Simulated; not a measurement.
Geometry relaxation of WSe2 (part 1 of 2)

WSe2 (slab, 6 atoms in the cell), computed with DFT, PBE, dispersion d4, plane waves, PAW, no spin polarisation.

The input holds or restrains some coordinates. Forces given for the steps count only the free coordinates. Figures and captions count atoms from 1; the log counts them from 0 in places.

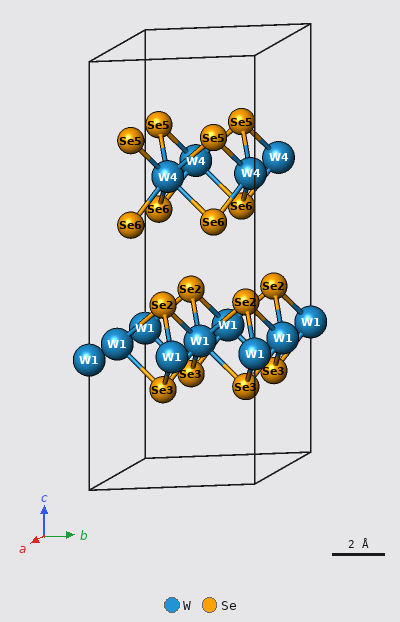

*The structure as given in the input (ball-and-stick view of the 2 × 2 repeat of the cell, with the vacuum cut short, seen slightly off an axis; atoms are numbered from 1 in the order of the input). An atom can appear more than once, as a periodic image.*

Near neighbours in the periodic cell (some may lie outside the picture): W has 6 Se at 2.54 Å; Se has 3 W at 2.54 Å.

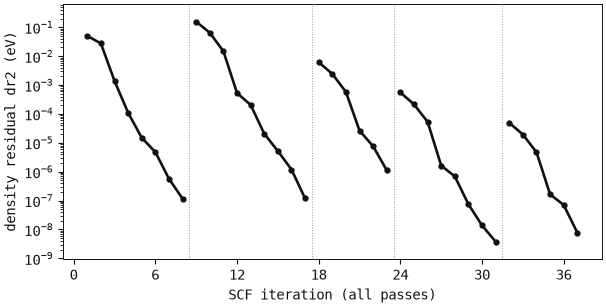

*Convergence of the self-consistent field: density residual dr2 against the SCF iteration. The dotted lines part the SCF passes of the relaxation: geometry steps, rejected trials and re-solves on a re-selected basis.*

The 5 passes take 6 to 9 iterations each, 37 in all.

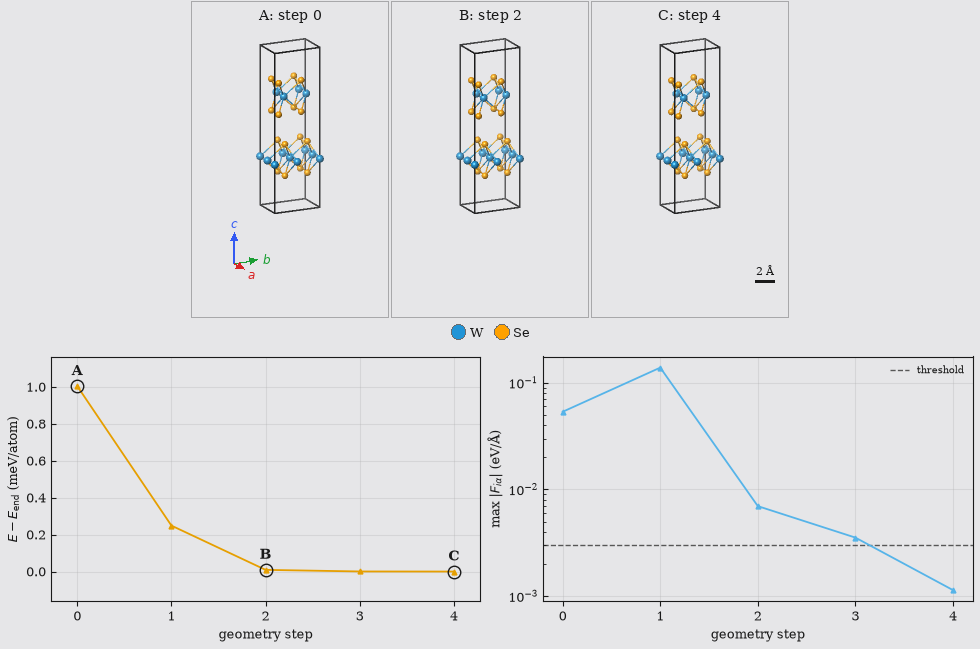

*Frames of the restrained relaxation (ball-and-stick view of the 2 × 2 repeat of the cell, with the vacuum cut short, seen slightly off an axis) above the curves, on which the letters mark them (the first geometry is step 0 here and step 1 in the log).*

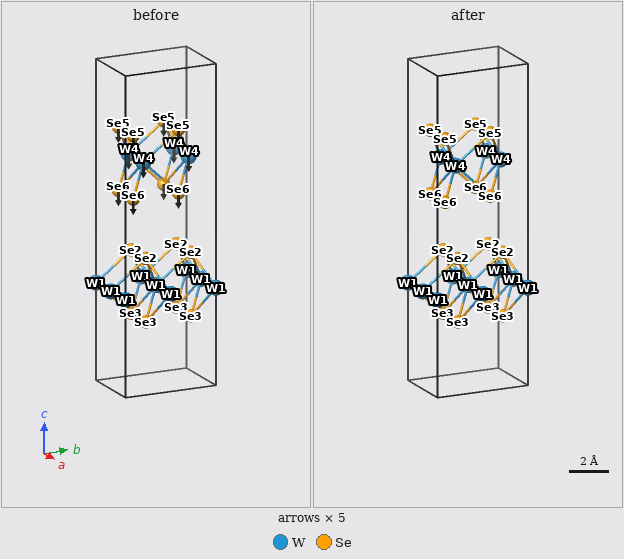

*Before (left) and after (right) the restrained relaxation, at one scale (ball-and-stick view of the 2 × 2 repeat of the cell, with the vacuum cut short, seen slightly off an axis). The black arrows give the displacements, magnified 5 times.*

The largest moves, 0.17 Å, are those of W4, Se5 and Se6. By element the largest moves are Se 0.17 Å, W 0.17 Å. The cell stays as it was. Over 4 geometry steps the energy falls by 1.0 meV per atom. The largest force component goes from 0.053 to 0.0011 eV/Å. (Atoms are counted from 1 in the order of the input.)

The input that produced these results follows, with the program's output.

**Input**
```yaml
crystal:
  lattice:
    - [3.28568884, 0.0, 0.0]
    - [-1.64284442, 2.8454900043, 0.0]
    - [0.0, 0.0, 24.2378253952]
  atoms:
    - { symbol: W, position: [0.0, 0.0, 0.2551527688] }
    - { symbol: Se, position: [0.3333333333, 0.6666666667, 0.3245812587] }
    - { symbol: Se, position: [0.3333333333, 0.6666666667, 0.1856602202] }
    - { symbol: W, position: [0.1666666667, 0.6666666667, 0.5316062511] }
    - { symbol: Se, position: [0.5, 1.3333333333, 0.6010966219] }
    - { symbol: Se, position: [0.5, 1.3333333333, 0.4621800614] }
basis:
  ecutwfc: 420
kpoints:
  mp_grid: { grid: [9, 9, 1] }
hamiltonian:
  xc: pbe
  dispersion: d4
scf:
  occupations: { method: tetrahedron_uncorrected }
output:
  forces: true
  eigenvalues: true
relax:
  adjacent_minimum: "off"
  f_tol: 0.003
  max_steps: 20
  constraints: [{ site: 2 }, { sites: [0, 1, 3, 4, 5], fix: xy }]
efield:
  axis: 3
  dipole_correction: true
  ramp_width: 0.04
```

Launch command:
```bash
dft run input.yaml --threads 1 --pin off --max-ram 3072MiB --backend cpu --events-out ev --progress --plain --runs-dir out
```

**The program's output**
```
Warning: relax: with tetrahedron occupations the Hellmann–Feynman forces and the energy need not agree along the walk (scf.occupations.method in the input reference, under Limitations); prefer a smearing scheme for the relaxation and re-run the relaxed geometry with tetrahedron occupations for the final energies/DOS
band count auto-derived: 57 (N_el = 92.0; filled up to band 46; 56 by the electrons, moments and atoms)
Engine: dft, x86_64-unknown-linux-gnu
Pseudopotentials: kind: paw
Pseudopotential: W, paw, valence charge 14, recommended cutoff 420 eV (normal), W.paw
Pseudopotential: Se, paw, valence charge 16, recommended cutoff 420 eV (normal), Se.paw
Functional definition: PBE
  parameter kappa = 0.804
  parameter beta = 0.06672455060314922
  exchange = pbe_x(kappa = kappa, mu = beta*pi^2/3)
  correlation = pbe_c(beta = beta)
Crystal: 6 atoms, lattice volume = 226.609 Å³
Basis set: ecut = 420 eV, 4497 PW (Γ), exchange–correlation on 48×48×360 points (8 copies of the dense FFT grid, shifted against one another)
Bands: 57, of which v1, the nominal top of the filled ones, is band 46 counted from 1 (45 counted from 0)
Symmetry: 1 space group operations
Space group: P1 (ITA 1), of the structure as read, at distance tolerance 6.1e-5 Å
k-points: 41 of 81 (time reversal used)
Non-local potential: W, projectors of the file, l = 0: 3, l = 1: 2, l = 2: 2, l = 3: 1
Non-local potential: Se, projectors of the file, l = 0: 2, l = 1: 2, l = 2: 3, l = 3: 1
PAW form: soft (Blöchl's): semilocal exchange-correlation on the pseudo side does not see the compensation charge
PAW one-centre angular grid: W, 590 points (default); XC on 64 Gauss nodes
PAW one-centre angular grid: Se, 590 points (default); XC on 64 Gauss nodes
Initial density: superposition of atomic densities (neutral atoms: chi_scale 0, normalization atom), corrected by the library's trained network
Initial wavefunctions: pseudopotential atomic-orbital guess
Functional: x = pbe(κ = 0.804, μ = 0.2195149727645171), c = pbe(β = 0.06672455060314922)
SCF iter   1: F=—  HF=-42651.809080 eV  |F-HF|=—  |Δ(HF+E_count)|=         —  Δρ=3.49e-3  dr2=5.05e-2  ethr=1.77e-3  p=-0.001 e·Å  D=-4.43e-4 V/Å  ΔV_dip=0.01 eV  dr2_dipole=1.53e-5  V_vac-E_F(+/−)=5.00/4.99 eV  ⟨swp⟩=8.0  Hψ=9228  notcnv=0  defer=17
efield: sawtooth ramp at fractional position 0.8734 (placed from the atoms, in the widest stretch of the axis that holds none; the zero of the levels goes with the place), width 0.0400; the density the first Hamiltonian is built on has a dipole p = -0.001 e·Å; the dipole correction subtracts the counter field D = -4.43e-4 V/Å, which shifts the + side's vacuum level by +0.01 eV against the − side's; the planar-averaged density in the ramp window peaks in size at 3.0e-5 e/Å³
preconditioner: auto → Resta (q_TF=auto, 2.348 Å⁻¹)  ε∞=3.6  [insulator: Δε(μ)=1.541 eV  Ē_g=9.120 eV  n_scr=60 (ndim 8)  ℏωp=14.8 eV  f_vac=0.461  ε∞_Penn≈3.6  vacuum switching on, ρ_ref=6.0e-3 e/Å³]
SCF iter   2: F=—  HF=-42651.814493 eV  |F-HF|=—  |Δ(HF+E_count)|=   5.41e-3  Δρ=2.13e-3  dr2=2.76e-2  ethr=5.49e-5  p=0.000 e·Å  D=1.82e-4 V/Å  ΔV_dip=-0.00 eV  dr2_dipole=4.45e-6  V_vac-E_F(+/−)=5.12/5.12 eV  ⟨swp⟩=3.0  Hψ=3904  notcnv=0  defer=157  κ⁻¹=1.0e0(r=1)
SCF iter   3: F=—  HF=-42651.814234 eV  |F-HF|=—  |Δ(HF+E_count)|=   2.59e-4  Δρ=1.38e-3  dr2=1.39e-3  ethr=3.01e-5  p=0.000 e·Å  D=3.81e-4 V/Å  ΔV_dip=-0.01 eV  dr2_dipole=2.43e-6  V_vac-E_F(+/−)=5.06/5.07 eV  ⟨swp⟩=2.0  Hψ=2770  notcnv=0  defer=157  κ⁻¹=5.1e-3(r=2)
SCF iter   4: F=—  HF=-42651.816649 eV  |F-HF|=—  |Δ(HF+E_count)|=   2.41e-3  Δρ=1.88e-4  dr2=1.10e-4  ethr=1.51e-6  p=0.001 e·Å  D=9.01e-4 V/Å  ΔV_dip=-0.02 eV  dr2_dipole=1.64e-7  V_vac-E_F(+/−)=5.05/5.07 eV  ⟨swp⟩=3.5  Hψ=4146  notcnv=0  defer=157  κ⁻¹=1.0e-3(r=3)
SCF iter   5: F=—  HF=-42651.816576 eV  |F-HF|=—  |Δ(HF+E_count)|=   7.25e-5  Δρ=8.02e-5  dr2=1.50e-5  ethr=1.19e-7  p=0.001 e·Å  D=9.90e-4 V/Å  ΔV_dip=-0.02 eV  dr2_dipole=5.76e-9  V_vac-E_F(+/−)=5.04/5.06 eV  ⟨swp⟩=2.5  Hψ=3051  notcnv=0  defer=157  κ⁻¹=6.0e-5(r=4)
SCF iter   6: F=—  HF=-42651.816589 eV  |F-HF|=—  |Δ(HF+E_count)|=   1.27e-5  Δρ=2.33e-5  dr2=4.78e-6  ethr=1.63e-8  p=0.001 e·Å  D=1.03e-3 V/Å  ΔV_dip=-0.02 eV  dr2_dipole=2.22e-8  V_vac-E_F(+/−)=5.03/5.06 eV  ⟨swp⟩=3.0  Hψ=3544  notcnv=0  defer=157  κ⁻¹=1.3e-5(r=5)
SCF iter   7: F=—  HF=-42651.816590 eV  |F-HF|=—  |Δ(HF+E_count)|=   9.21e-7  Δρ=1.49e-5  dr2=5.70e-7  ethr=5.19e-9  p=0.001 e·Å  D=1.06e-3 V/Å  ΔV_dip=-0.03 eV  dr2_dipole=2.71e-9  V_vac-E_F(+/−)=5.03/5.06 eV  ⟨swp⟩=2.1  Hψ=2963  notcnv=0  defer=157  κ⁻¹=1.4e-6(r=6)
SCF iter   8: F=-42651.816590 eV  HF=-42651.816590 eV  |F-HF|=3.15e-8  |Δ(HF+E_count)|=   5.41e-7  Δρ=4.95e-6  dr2=1.16e-7  ethr=2.45e-10  p=0.001 e·Å  D=1.05e-3 V/Å  ΔV_dip=-0.03 eV  dr2_dipole=4.09e-8  V_vac-E_F(+/−)=5.03/5.06 eV  ⟨swp⟩=5.0  Hψ=8575  notcnv=0
SCF 1 converged in 8 iterations: F = -42651.816590 eV  dr2 = 1.16e-7
  greatest PAW one-centre occupation: 1.000 electrons in one spin orbital (limit 2), on the Se atom at site 5 (counted from 0), in its partial waves of l = 2
relax step   1: F+E_penalty+E_count = -42651.81659020 eV  Δ(F+E_penalty+E_count) = +0.000e0 eV  max|allowed force component| = 5.342e-2 eV/Å  Δτ_max = 0.0000 Å  (8 SCF iters, dr2 threshold 2.25e-7 eV, accepted)
Initial density: handed on by an earlier stage of this run
Initial wavefunctions: those handed on with the density
iter 1 solved again at ethr=1.67e-4 eV; its pass at ethr=3.10e-3 eV (dr2=1.53e-1 eV) is discarded
SCF iter   1: F=—  HF=-42651.836359 eV  |F-HF|=—  |Δ(HF+E_count)|=         —  Δρ=8.94e-3  dr2=1.57e-1  ethr=1.67e-4  p=0.001 e·Å  D=1.06e-3 V/Å  ΔV_dip=-0.03 eV  dr2_dipole=1.04e-2  V_vac-E_F(+/−)=4.96/4.99 eV  ⟨swp⟩=2.0  Hψ=8823  notcnv=0  defer=150
efield: sawtooth ramp at fractional position 0.8734 (handed on by an earlier solve), width 0.0400; the density the first Hamiltonian is built on has a dipole p = 0.001 e·Å; the dipole correction subtracts the counter field D = 1.06e-3 V/Å, which shifts the + side's vacuum level by -0.03 eV against the − side's; the planar-averaged density in the ramp window peaks in size at 1.6e-5 e/Å³
preconditioner: auto → Resta (q_TF=auto, 2.348 Å⁻¹)  ε∞=3.6  [insulator: Δε(μ)=1.436 eV  Ē_g=9.132 eV  n_scr=60 (ndim 8)  ℏωp=14.8 eV  f_vac=0.468  ε∞_Penn≈3.6  vacuum switching on, ρ_ref=6.0e-3 e/Å³]
SCF iter   2: F=—  HF=-42651.826610 eV  |F-HF|=—  |Δ(HF+E_count)|=   9.75e-3  Δρ=4.42e-3  dr2=6.47e-2  ethr=1.67e-4  p=0.023 e·Å  D=1.83e-2 V/Å  ΔV_dip=-0.44 eV  dr2_dipole=1.36e-2  V_vac-E_F(+/−)=4.61/5.05 eV  ⟨swp⟩=2.7  Hψ=2997  notcnv=0  defer=150  κ⁻¹=1.0e0(r=1)
SCF iter   3: F=—  HF=-42651.821297 eV  |F-HF|=—  |Δ(HF+E_count)|=   5.31e-3  Δρ=3.36e-3  dr2=1.48e-2  ethr=7.04e-5  p=0.006 e·Å  D=4.55e-3 V/Å  ΔV_dip=-0.11 eV  dr2_dipole=2.82e-4  V_vac-E_F(+/−)=4.88/4.99 eV  ⟨swp⟩=2.7  Hψ=2894  notcnv=0  defer=152  κ⁻¹=2.9e-2(r=2)
SCF iter   4: F=—  HF=-42651.821178 eV  |F-HF|=—  |Δ(HF+E_count)|=   1.18e-4  Δρ=5.03e-4  dr2=5.32e-4  ethr=1.61e-5  p=0.005 e·Å  D=3.83e-3 V/Å  ΔV_dip=-0.09 eV  dr2_dipole=1.06e-4  V_vac-E_F(+/−)=4.90/5.00 eV  ⟨swp⟩=2.6  Hψ=3940  notcnv=0  defer=152  κ⁻¹=2.5e-3(r=3)
SCF iter   5: F=—  HF=-42651.821203 eV  |F-HF|=—  |Δ(HF+E_count)|=   2.49e-5  Δρ=2.92e-4  dr2=2.06e-4  ethr=5.78e-7  p=0.003 e·Å  D=2.40e-3 V/Å  ΔV_dip=-0.06 eV  dr2_dipole=2.90e-6  V_vac-E_F(+/−)=4.92/4.98 eV  ⟨swp⟩=2.8  Hψ=3230  notcnv=0  defer=152  κ⁻¹=3.9e-4(r=4)
SCF iter   6: F=—  HF=-42651.821222 eV  |F-HF|=—  |Δ(HF+E_count)|=   1.86e-5  Δρ=6.65e-5  dr2=2.07e-5  ethr=2.24e-7  p=0.003 e·Å  D=2.07e-3 V/Å  ΔV_dip=-0.05 eV  dr2_dipole=1.98e-6  V_vac-E_F(+/−)=4.94/4.99 eV  ⟨swp⟩=2.2  Hψ=3313  notcnv=0  defer=152  κ⁻¹=8.7e-5(r=5)
SCF iter   7: F=—  HF=-42651.821118 eV  |F-HF|=—  |Δ(HF+E_count)|=   1.04e-4  Δρ=4.49e-5  dr2=5.20e-6  ethr=2.25e-8  p=0.002 e·Å  D=1.82e-3 V/Å  ΔV_dip=-0.04 eV  dr2_dipole=1.23e-7  V_vac-E_F(+/−)=4.94/4.98 eV  ⟨swp⟩=2.8  Hψ=3037  notcnv=0  defer=152  κ⁻¹=6.0e-6(r=6)
SCF iter   8: F=—  HF=-42651.821121 eV  |F-HF|=—  |Δ(HF+E_count)|=   2.57e-6  Δρ=1.73e-5  dr2=1.19e-6  ethr=5.65e-9  p=0.002 e·Å  D=1.57e-3 V/Å  ΔV_dip=-0.04 eV  dr2_dipole=2.80e-8  V_vac-E_F(+/−)=4.95/4.98 eV  ⟨swp⟩=3.0  Hψ=3717  notcnv=0  defer=152  κ⁻¹=1.7e-6(r=7)
SCF iter   9: F=-42651.821121 eV  HF=-42651.821121 eV  |F-HF|=2.41e-8  |Δ(HF+E_count)|=   4.96e-8  Δρ=8.78e-6  dr2=1.19e-7  ethr=1.94e-10  p=0.002 e·Å  D=1.53e-3 V/Å  ΔV_dip=-0.04 eV  dr2_dipole=3.18e-9  V_vac-E_F(+/−)=4.95/4.98 eV  ⟨swp⟩=4.0  Hψ=10477  notcnv=0
SCF 2 converged in 9 iterations: F = -42651.821121 eV  dr2 = 1.19e-7
relax step   2: F+E_penalty+E_count = -42651.82112077 eV  Δ(F+E_penalty+E_count) = -4.531e-3 eV  max|allowed force component| = 1.385e-1 eV/Å  Δτ_max = 0.1950 Å  (9 SCF iters, dr2 threshold 1.78e-7 eV, accepted)
SCF iter   1: F=—  HF=-42651.823329 eV  |F-HF|=—  |Δ(HF+E_count)|=         —  Δρ=1.79e-3  dr2=6.18e-3  ethr=6.55e-5  p=0.002 e·Å  D=1.53e-3 V/Å  ΔV_dip=-0.04 eV  dr2_dipole=2.77e-4  V_vac-E_F(+/−)=4.97/5.00 eV  ⟨swp⟩=4.3  Hψ=4924  notcnv=0  defer=152
efield: sawtooth ramp at fractional position 0.8734 (handed on by an earlier solve), width 0.0400; the density the first Hamiltonian is built on has a dipole p = 0.002 e·Å; the dipole correction subtracts the counter field D = 1.53e-3 V/Å, which shifts the + side's vacuum level by -0.04 eV against the − side's; the planar-averaged density in the ramp window peaks in size at 2.0e-5 e/Å³
preconditioner: auto → Resta (q_TF=auto, 2.348 Å⁻¹)  ε∞=3.6  [insulator: Δε(μ)=1.462 eV  Ē_g=9.141 eV  n_scr=60 (ndim 8)  ℏωp=14.8 eV  f_vac=0.467  ε∞_Penn≈3.6  vacuum switching on, ρ_ref=6.1e-3 e/Å³]
SCF iter   2: F=—  HF=-42651.822858 eV  |F-HF|=—  |Δ(HF+E_count)|=   4.70e-4  Δρ=8.89e-4  dr2=2.43e-3  ethr=6.72e-6  p=-0.002 e·Å  D=-1.31e-3 V/Å  ΔV_dip=0.03 eV  dr2_dipole=3.22e-4  V_vac-E_F(+/−)=5.03/5.00 eV  ⟨swp⟩=2.5  Hψ=3471  notcnv=0  defer=152  κ⁻¹=1.0e0(r=1)
SCF iter   3: F=—  HF=-42651.822664 eV  |F-HF|=—  |Δ(HF+E_count)|=   1.94e-4  Δρ=6.64e-4  dr2=5.77e-4  ethr=2.64e-6  p=0.001 e·Å  D=8.91e-4 V/Å  ΔV_dip=-0.02 eV  dr2_dipole=8.70e-6  V_vac-E_F(+/−)=4.98/5.00 eV  ⟨swp⟩=2.9  Hψ=3059  notcnv=0  defer=152  κ⁻¹=3.3e-2(r=2)
SCF iter   4: F=—  HF=-42651.822557 eV  |F-HF|=—  |Δ(HF+E_count)|=   1.07e-4  Δρ=1.04e-4  dr2=2.64e-5  ethr=6.27e-7  p=0.001 e·Å  D=9.49e-4 V/Å  ΔV_dip=-0.02 eV  dr2_dipole=5.03e-6  V_vac-E_F(+/−)=4.98/5.00 eV  ⟨swp⟩=2.7  Hψ=3487  notcnv=0  defer=152  κ⁻¹=4.4e-3(r=3)
SCF iter   5: F=—  HF=-42651.822558 eV  |F-HF|=—  |Δ(HF+E_count)|=   9.39e-7  Δρ=5.94e-5  dr2=7.57e-6  ethr=2.87e-8  p=0.002 e·Å  D=1.24e-3 V/Å  ΔV_dip=-0.03 eV  dr2_dipole=3.61e-8  V_vac-E_F(+/−)=4.97/5.00 eV  ⟨swp⟩=3.0  Hψ=3178  notcnv=0  defer=152  κ⁻¹=4.3e-4(r=4)
SCF iter   6: F=-42651.822559 eV  HF=-42651.822560 eV  |F-HF|=5.30e-7  |Δ(HF+E_count)|=   1.24e-6  Δρ=1.49e-5  dr2=1.12e-6  ethr=1.30e-9  p=0.002 e·Å  D=1.30e-3 V/Å  ΔV_dip=-0.03 eV  dr2_dipole=2.18e-7  V_vac-E_F(+/−)=4.97/5.00 eV  ⟨swp⟩=4.0  Hψ=9601  notcnv=0
SCF 3 converged in 6 iterations: F = -42651.822559 eV  dr2 = 1.12e-6
relax step   3: F+E_penalty+E_count = -42651.82255902 eV  Δ(F+E_penalty+E_count) = -1.438e-3 eV  max|allowed force component| = 6.976e-3 eV/Å  Δτ_max = 0.0397 Å  (6 SCF iters, dr2 threshold 1.20e-6 eV, accepted)
```

Run time: the run behind this (6 atoms in its input) took 69 s of wall time on one thread of Intel Xeon Platinum 8559C (Emerald Rapids), with a peak memory of 0.74 GiB. The host was shared, and the program was a development build.
